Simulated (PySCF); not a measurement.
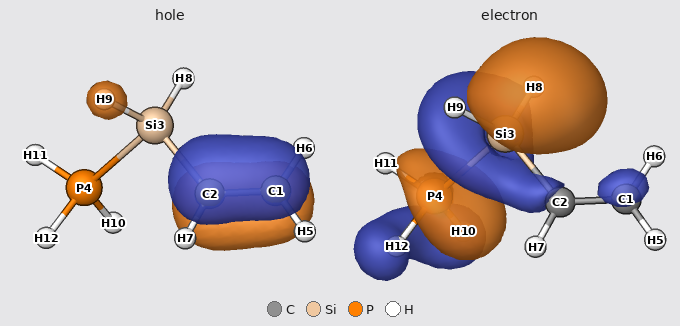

Figure. C₂H₈PSi, charge +1, SMILES `C=C[SiH2][PH3+]`. Leading natural transition orbital pair of S₁ (TDA singlet states); the surfaces enclose about 70 % of each orbital's density.

Method: PBE0/6-311G**; geometry: GFN2-xTB; program: PySCF. No frequency check shows the geometry to be a minimum. GFN2-xTB bond lengths at metals and heavier atoms can be off by up to 0.1 Å and shapes distorted, which carries into these values. Without diffuse functions Rydberg states are missing, so the states' numbers hold for this basis only.

Input script:

```python
import numpy as np
from pyscf import gto, scf, dft, tdscf
from pyscf.scf import atom_ks, atom_hf
from scipy.linalg import block_diag

def solve(mol, dm0=None, hcore=None):
    mf = (dft.UKS if mol.spin else dft.RKS)(mol, xc='pbe0')
    mf.grids.level = 3
    mf = mf.density_fit(auxbasis='def2-universal-jkfit')
    mf.conv_tol, mf.max_cycle = 1e-8, 80
    if hcore is not None:
        mf.get_hcore = lambda *args: hcore
    mf.kernel(dm0)
    if not mf.converged:
        mf = mf.newton().run(mf.mo_coeff, mf.mo_occ, max_cycle=30)
    assert mf.converged, 'SCF not converged'
    return mf

mol = gto.M(atom='''
C     -2.60999    -0.53164     0.26048
C     -1.44637    -0.41862    -0.37410
Si    -0.17482     0.92277    -0.05745
P      1.80863    -0.39588     0.07805
H     -3.31224    -1.31432     0.02076
H     -2.91294     0.14682     1.04094
H     -1.21760    -1.13455    -1.15912
H     -0.15353     1.54849     1.26250
H      0.19987     1.77416    -1.18655
H      1.87223    -1.38036     1.03994
H      3.01487     0.22519     0.31908
H      2.16547    -1.14446    -1.02235
''', basis='6-311g**', charge=1, spin=0, verbose=4)
mf = solve(mol)
td = mf.TDA()
td.nstates, td.singlet, td.conv_tol = 4, True, 1e-5
td.kernel()
td.analyze()
x, y = np.array([p[0] for p in td.xy]), np.array([p[1] + 0 * p[0] for p in td.xy])
f, mu = td.oscillator_strength(), td.transition_dipole()
nto = [td.get_nto(state=i + 1, verbose=4) for i in range(len(td.e))]
# spherically averaged free atoms, for the promolecule
atm = atom_ks.get_atm_nrks(mol, xc='pbe0')
pro = block_diag(*[(atm[a[0]][2] * atm[a[0]][3]) @ atm[a[0]][2].T for a in mol._atom])
np.savez('result.npz', e=td.e, f=f, ok=td.converged, w=[n[0] for n in nto], nto=[n[1] for n in nto], x=x, y=y, c=mf.mo_coeff, occ=mf.mo_occ, eps=mf.mo_energy, pro=pro, mu=mu)
```

Command:

```sh
OMP_NUM_THREADS=1 python input.py
```

The run took 3.8 min on 1 thread of Arm Neoverse V1 (shared host), peak memory 0.7 GiB.

What kind of excitation is it, and where does it lie?

5.88 eV (211 nm), f = 0.050, charge transfer, whose energy this functional puts too low; the leading pair carries 99 %; hole on C2 (41 %), C1 (37 %) and Si3 (7 %), electron on Si3 (46 %), P4 (22 %) and H8, H9 and H10 (5 % each); their centroids lie 2.2 Å apart. In canonical orbitals it is mainly HOMO → LUMO (66 %). The HOMO–LUMO gap is 6.86 eV.
